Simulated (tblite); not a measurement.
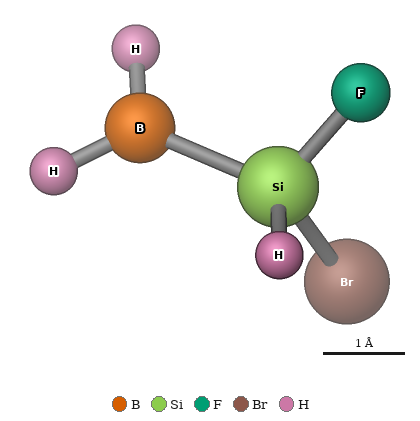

*The structure (ball-and-stick view, seen at a tilt).*

Bond lengths as drawn: Br–Si 2.25 Å, B–H 1.20 Å, B–Si 1.98 Å, F–Si 1.59 Å and H–Si 1.45 Å.

Frequency calculation, with input and output: BSiH₃BrF

- system: BSiH₃BrF
- method: GFN1-xTB, R-SCC (tblite 0.8.0)

The geometry was optimised with GFN1-xTB.

## Output
```
E = -13.98829771 Eh, max gradient 2.43e-05 Eh/bohr
mode   frequency/cm^-1   IR/(km/mol)
   1          93.31          3.556
   2         166.89          5.659
   3         187.22          7.382
   4         204.94         25.185
   5         487.31         55.490
   6         550.62         63.573
   7         660.89        148.423
   8         683.17         32.922
   9         734.73        150.269
  10         761.76         52.950
  11         813.22        229.299
  12        1227.08         31.949
  13        2228.42        260.460
  14        2456.68        113.771
  15        2485.00        183.108
imaginary modes: 0, zero-point energy 0.031305 Eh = 19.6441 kcal/mol
```

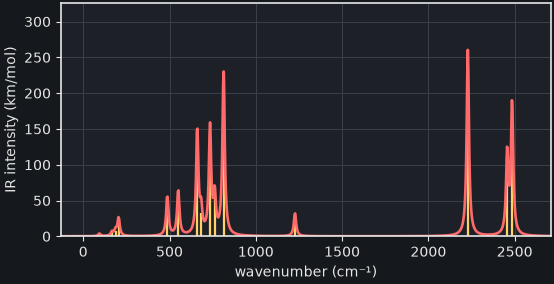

*Harmonic infrared spectrum, unscaled: sticks (degenerate modes added up, dark ones marked on the axis) with a Lorentzian envelope of 16 cm⁻¹ full width, scaled to the tallest stick.*

15 modes from 93 to 2485 cm⁻¹, none imaginary. The strongest line is at 2228 cm⁻¹ (260 km/mol). All modes, in cm⁻¹ (km/mol): 93 (3.6), 167 (5.7), 187 (7.4), 205 (25), 487 (55), 551 (64), 661 (148), 683 (33), 735 (150), 762 (53), 813 (229), 1227 (32), 2228 (260), 2457 (114), 2485 (183).

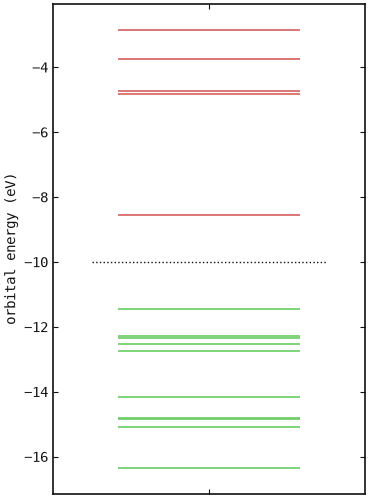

*Orbital energies near the frontier; the dotted line parts filled from empty levels, and levels within 0.02 eV of each other stand side by side.*

Highest filled −11.44 eV, lowest empty −8.55 eV, 2.89 eV apart.

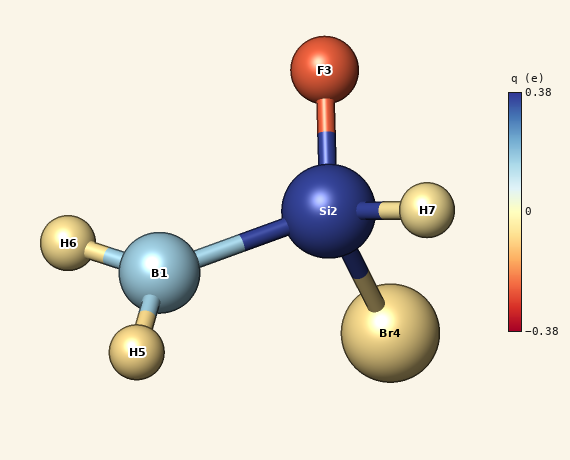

*Mulliken charges, as the colour of each atom (ball-and-stick view, seen at a tilt; atoms are numbered from 1 in the order of the input).*

By element: B +0.16, Si +0.36, F −0.24, Br −0.08 and H −0.08 to −0.06 e.

This output came from the following input.

## Input (calc.py)
```python
import json
import numpy as np
from tblite.interface import Calculator
from tblite.interface import symbols_to_numbers
from ase.data import atomic_masses

symbols = list(map(str, np.loadtxt("input.xyz", skiprows=2, usecols=0, dtype=str, ndmin=1)))
numbers = np.array(symbols_to_numbers(symbols))
positions = np.loadtxt("input.xyz", skiprows=2, usecols=(1, 2, 3), ndmin=2) / 0.529177210903

calc = Calculator("GFN1-xTB", numbers, positions, charge=0, uhf=0)
calc.set("verbosity", 0)
calc.set("accuracy", 0.01)
res = calc.singlepoint()
h = 0.005  # bohr
n = positions.size
H, D = np.zeros((n, n)), np.zeros((n, 3))
for a in range(n):
    g, d = [], []
    for sign in (1, -1):
        x = positions.ravel().copy()
        x[a] += sign * h
        calc.update(x.reshape(-1, 3))
        y = calc.singlepoint()
        g.append(y.get('gradient').ravel())
        d.append(y.get('dipole'))
    H[a], D[a] = (g[0] - g[1]) / (2 * h), (d[0] - d[1]) / (2 * h)
mass = np.repeat(atomic_masses[numbers], 3)
H = (H + H.T) / 2 / np.sqrt(np.outer(mass, mass))
# project out translations and rotations
com = positions - atomic_masses[numbers] @ positions / atomic_masses[numbers].sum()
T = [np.tile(v, len(numbers)) for v in np.eye(3)] + [np.cross(com, v).ravel() for v in np.eye(3)]
U, sv, _ = np.linalg.svd((np.array(T) * np.sqrt(mass)).T)
Q = U[:, (sv > 1e-3 * sv.max()).sum():]
w, V = np.linalg.eigh(Q.T @ H @ Q)
freq = np.sign(w) * np.sqrt(np.abs(w)) * 5140.487
inten = (((Q @ V).T / np.sqrt(mass)) @ D) ** 2
inten = inten.sum(axis=1) * 974.88
print(f"E = {res.get('energy'):.8f} Eh, max gradient {np.abs(res.get('gradient')).max():.2e} Eh/bohr")
print("mode   frequency/cm^-1   IR/(km/mol)")
for i, (v, s) in enumerate(zip(freq, inten), 1):
    print(f"{i:4d} {v:14.2f} {s:14.3f}")
zpe = freq[freq > 0].sum() / 2 / 219474.63
print(f"imaginary modes: {(freq < -10).sum()}, zero-point energy {zpe:.6f} Eh = {zpe * 627.5095:.4f} kcal/mol")
out = {k: np.asarray(res.get(k)).tolist() for k in ("energy", "gradient", "charges", "dipole", "orbital-energies", "orbital-occupations")}
out.update(symbols=symbols, positions=(positions * 0.529177210903).tolist(), frequencies=freq.tolist(), intensities=inten.tolist(), zpe=zpe)
json.dump(out, open("results.json", "w"))
```

## File input.xyz
```
7
start geometry
B     -0.115013     0.891554     0.822833
Si     0.299553    -0.480289    -0.545141
F      0.223693     0.125280    -2.016602
Br    -1.336180    -2.009029    -0.327604
H      0.294199     0.894717     1.947341
H     -0.935316     1.748710     0.648784
H      1.569064    -1.170953    -0.529600
```

Launch command:
```bash
python calc.py
```

## Results in brief

| quantity | value |
| --- | --- |
| outcome | converged |
| total energy | −13.988298 hartree |
| basis functions | 32 |
| largest force | 0.002 eV/Å |
| HOMO | −11.44 eV |
| LUMO | −8.55 eV |
| zero-point energy | 0.031305 hartree |
| dipole moment | 1.85 D |
| wavenumbers, lowest and highest | 93 and 2485 cm⁻¹ |
| hardware | 1 thread of Intel Xeon @ 2.50GHz (Skylake/Cascade Lake), 189 GiB of memory available, shared host |
| wall time | 0.74 s |
| peak memory | 0.067 GiB |
